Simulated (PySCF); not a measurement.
C₂H₇NOSi (SMILES C=N[SiH2]OC)

Input file:

```
{"job": {"kind": "nmr", "xc": "PBE0", "basis": "pcSseg-1"}, "charge": 0, "multiplicity": 1}
C      2.271725    -0.536451    -0.814592
N      1.205361    -0.497092    -0.172994
Si     0.334148     0.719902     0.694587
O     -1.174935     0.796110     0.112577
C     -2.123989    -0.216698    -0.022535
H      2.936837     0.317995    -0.976382
H      2.595945    -1.475660    -1.259746
H      0.688783     2.122799     0.532151
H      0.419908     0.204941     2.062185
H     -2.957211     0.177949    -0.606419
H     -1.704486    -1.085296    -0.533690
H     -2.490888    -0.529184     0.958831
```

Run with:

```sh
OMP_NUM_THREADS=1 python probes_run.py task.json out
```

Geometry: GFN2-xTB.

Method: PySCF, PBE0/pcSseg-1, SCF density, gas phase, non-relativistic.

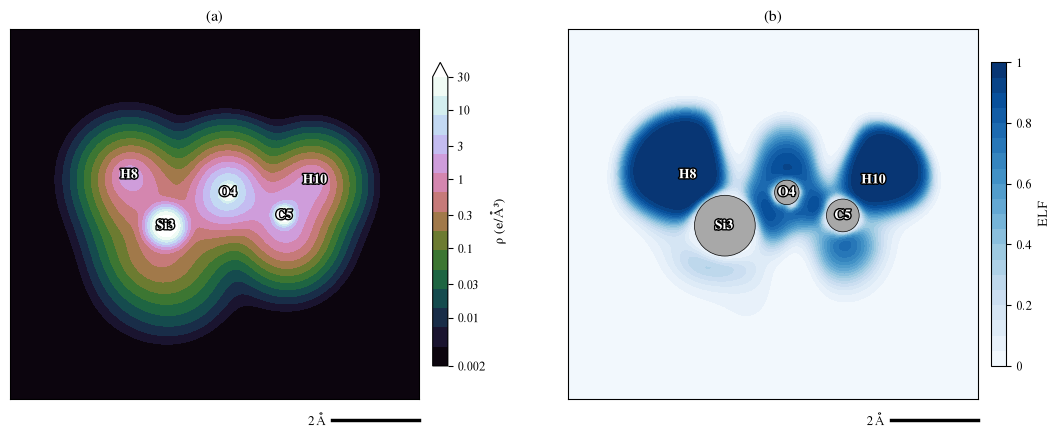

Figure 1. (a) total electron density; (b) electron localisation function on the plane of atoms O4, Si3 and H8. Grey discs cover the atomic cores in the ELF map.

What do the fields say about this system?

- The section cuts through Si, O, C and H sites.
- C–O (1.39 Å): the density is about 2.1 e/Å³ at the midpoint, with its minimum of 1.8 e/Å³ about 0.5 Å from C; the ELF peaks at about 0.90 between the atoms, as expected for a polar covalent bond.
- Si–O (1.62 Å): ρ is about 1.2 e/Å³ halfway; the ELF peaks at about 0.85 between the atoms; a short, strongly polar bond.
- C–H (1.09 Å): ρ is about 2 e/Å³ halfway; the ELF climbs to about 1 towards the hydrogen, as it does in any bond to H; an ordinary covalent bond to hydrogen.
- Si–H (1.46 Å): ρ at the midpoint is about 0.83 e/Å³; the ELF climbs to about 1 towards the hydrogen.
- The ELF also peaks beside O4, away from the bonds: lone-pair regions.

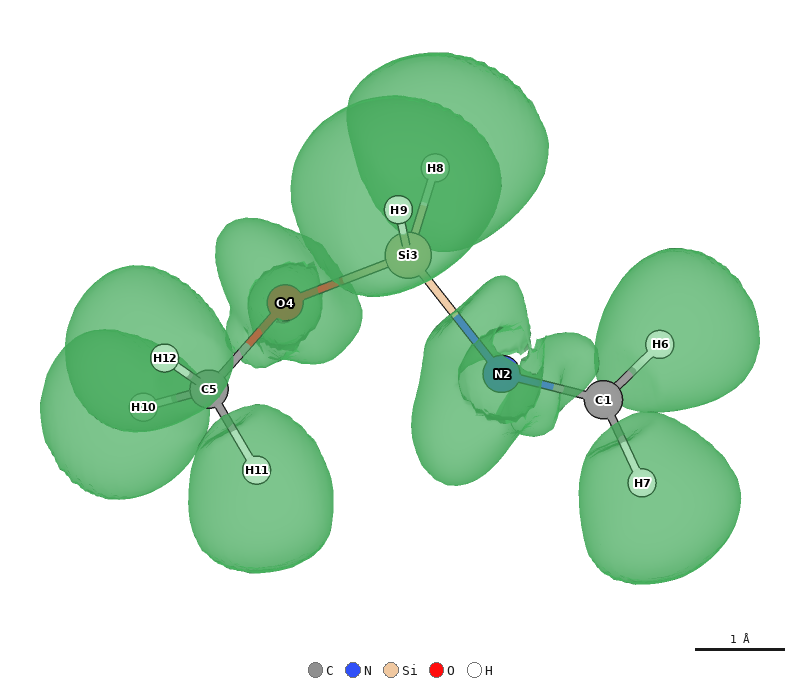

Figure 2. Isosurface of the ELF at 0.75 (green), seen across its widest extent. Only the valence region is drawn (cores and ρ < 0.01 e/Å³ removed).

Identify the bonds, lone pairs and shells in this picture.

At this value the surface marks out seven regions around hydrogen nuclei, one region on N in which the atom's valence shell and bonds are merged and one region on O in which the atom's valence shell and bonds are merged. Profiles from the grid: C–N (1.25 Å): the ELF peaks at about 0.90 between the atoms: a multiple bond.

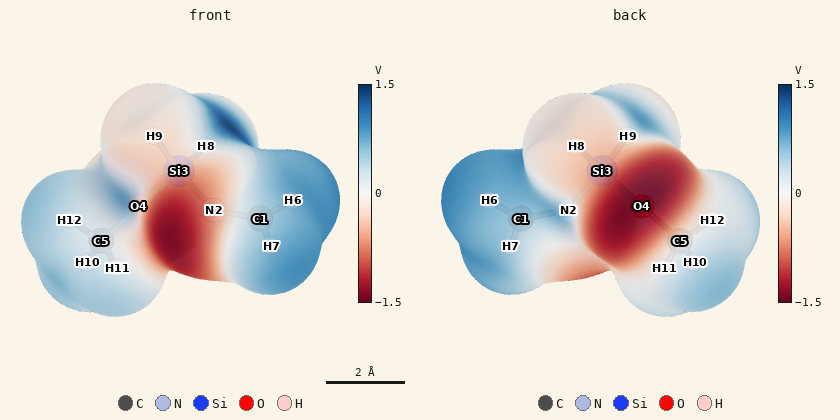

Figure 3. The molecular electrostatic potential painted on the density surface at 0.002 e/bohr³, seen from the front and from behind; the colour scale runs from red (negative) to blue (positive).

Which sites attract a positive test charge, and which a negative one?

A positive charge is drawn to the negative regions and a negative charge to the positive ones. The most negative region (about −1.4 V) lies over N2 and O4, the most positive (about +1.3 V) over Si3.

Run time: the PBE0/pcSseg-1 NMR shielding run behind this (12 atoms in its input) took 24 s on one thread of Arm Neoverse N1, with a peak memory of 0.58 GiB. The host was shared, so the time is rough.
